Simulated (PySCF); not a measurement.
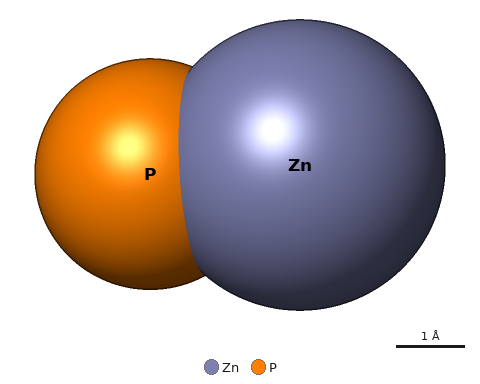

A diatomic species, drawn at its BP86/def2-SVPD (UKS) bond length. Charge −1, triplet. Singly occupied orbitals: σ↑ π↑. Program: PySCF 2.14.0; Zn def2-SVPD, P def2-SVPD; non-relativistic.

Give the equilibrium distance, the harmonic wavenumber and the dissociation energy to ground-configuration atoms with BP86/def2-SVPD (UKS); HF/def2-SVPD (UHF); MP2/def2-SVPD (UHF); r2SCAN/def2-SVPD (UKS).

The species is ZnP(-).

```tsv
level	r_e (Å)	ω_e (cm⁻¹)	D_e (eV)
BP86/def2-SVPD (UKS)	2.258	328	2.42
HF/def2-SVPD (UHF)	2.341	245	1.29
MP2/def2-SVPD (UHF)	2.240	380	2.12
r2SCAN/def2-SVPD (UKS)	2.226	355	2.51
```
